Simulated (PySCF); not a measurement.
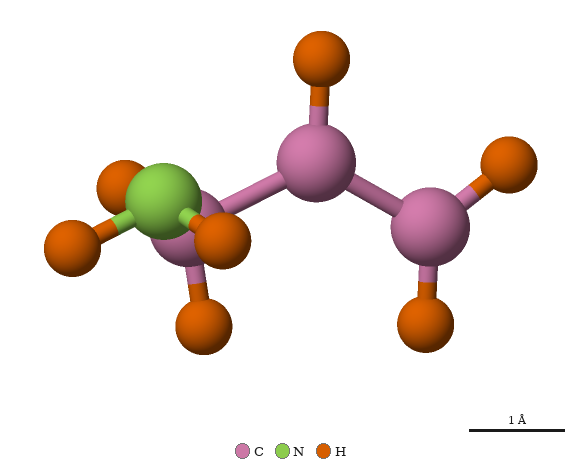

Starting structure of C₃H₇N. Style: ball-and-stick. Shown at a tilt.

The start comes from MMFF94s. Its atoms were then displaced at random by about 0.03 Å.

Computed with PBE0-D3(BJ)/def2-SVP geometry optimisation, gas phase (PySCF 2.14.0, density-fitted response routines).

```xyz
11

C     1.8598   -0.1247    0.1949
C     0.6064    0.5663    0.0356
C    -0.6665   -0.0451   -0.5636
N    -1.5821    0.0297    0.4280
H     1.9268   -1.1010   -0.1526
H     2.6408    0.4819    0.6039
H     0.5676    1.6116    0.3597
H    -0.8516    0.5336   -1.4501
H    -0.4390   -1.0627   -0.7748
H    -1.4275   -0.5462    1.2776
H    -2.5367   -0.4288    0.0723
```

Predict the outcome.

After 10 geometry steps the energy has fallen by 108.4 kJ/mol. The largest move after the best rigid fit is that of H11, 0.13 Å. By element the largest moves are H 0.13 Å, N 0.11 Å, C 0.11 Å. Some distances before and after: C1–C2 1.440 → 1.333 Å, N4–H11 1.117 → 1.017 Å, C3–N4 1.352 → 1.450 Å, C1–H5 1.039 → 1.095 Å. Among the angles between lasting bonds that change: H5–C1–H6 127.9° → 117.0°, N4–C3–H8 117.3° → 107.6°, C3–N4–H10 118.0° → 110.2°. The run took 24 s on 1 thread of Arm Neoverse V1, on a shared host.

The structure at the end:

```xyz
11

C     1.8357   -0.0495    0.1471
C     0.6454    0.5448    0.0625
C    -0.5928   -0.0869   -0.4925
N    -1.6940    0.0415    0.4427
H     1.9840   -1.0793   -0.1955
H     2.7076    0.4686    0.5550
H     0.5160    1.5713    0.4271
H    -0.8734    0.4550   -1.4145
H    -0.3566   -1.1264   -0.8071
H    -1.5159   -0.5195    1.2734
H    -2.5581   -0.3051    0.0327
```

After the run, drawn alike:

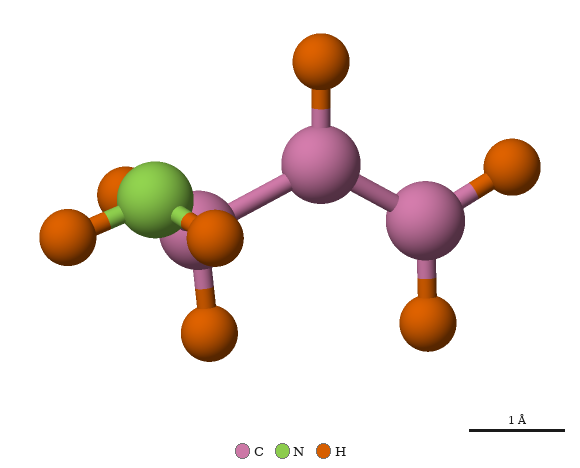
